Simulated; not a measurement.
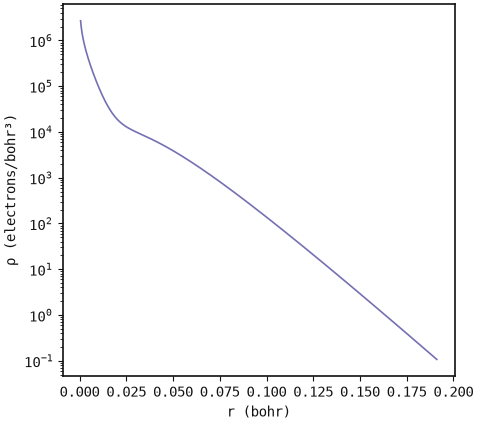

Np⁸⁴⁺ (Z = 93, 9 electrons); electrons: [He] 2s2 2p5 (high spin). Computed with the in-house radial solver: scalar-relativistic Kohn-Sham, SCAN, spin-polarised, spherical densities, finite nucleus.

```
Z 93
configuration [He] 2s2 2p5
relativity scalar-relativistic
functional scan,scan
spin polarised
nucleus finite rms 5.7436 fm
c 137.035999084
```

The plot shows the electron density ρ(r) on a logarithmic scale.

What does the plot show?

Answer. The density falls from 2.7×10⁶ electrons/bohr³ at the inner end (r = 0.00054 bohr) to 0.001 at r = 0.248 bohr, a common measure of the size of an atom or ion. The steps in the slope mark the shells; the radial density has its minima at 0.020 bohr.

Time and hardware: the run behind this took 0.08 s on one thread (processor not recorded).
